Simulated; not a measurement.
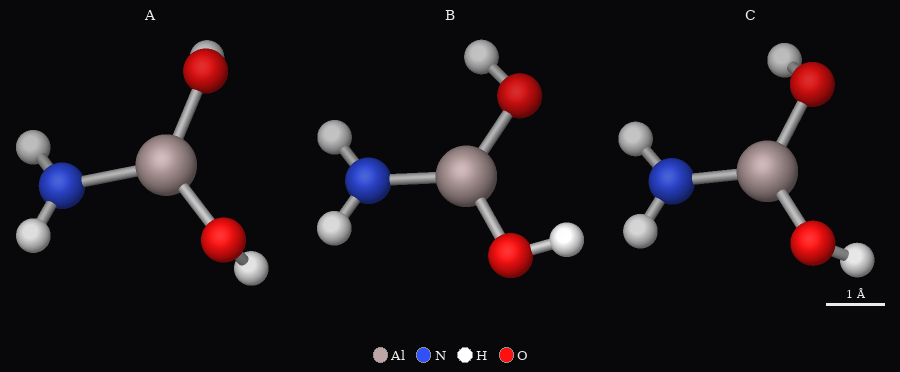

3 geometries from one relaxation of AlNH₄O₂, in shuffled order. Style: ball-and-stick. Shown at a tilt.

The run prepares the start of a later molecular dynamics calculation, from a guessed geometry.

The calculation used RKS PBE0-D4/STO-3G. (no spin polarisation; force threshold 0.02 eV/Å; at most 40 steps)

Order the frames from highest to lowest energy.

A, C, B. They are steps 0, 3, 10, at +29.6 kcal/mol, +5.06 kcal/mol relative to the last. Over 9 accepted moves (10 points after the start) the energy falls by 29.6 kcal/mol. Largest force component: 4.4 eV/Å at the start, 0.0032 eV/Å at the end. The line search rejected the trial step at point 8 of the run, counted from 0. The forces were under the threshold at step 7 (counted from 0), but the run went on from there. An H atom moves most after the best rigid fit: 0.78 Å. Largest moves by element: H 0.78 Å, O 0.61 Å, Al 0.30 Å, N 0.14 Å. Near-neighbour distances that change, for instance: Al–N 1.920 → 1.728 Å, Al–O 1.780 → 1.704 Å, H–N 1.060 → 1.030 Å, H–O 1.010 → 1.015 Å. Among the angles between lasting bonds that change: H–N–H 120.0° → 109.0°, Al–N–H 120.0° → 126.3°, Al–O–H 109.5° → 104.3°. Among other motions, groups turn about Al–O by about 90°, Al–O by about 65°. Cost: 17 s on 1 thread of Arm Neoverse V1, on a shared host, peak memory 0.11 GiB.

Limits of the set-up: STO-3G is a minimal basis, so the numbers are rough.
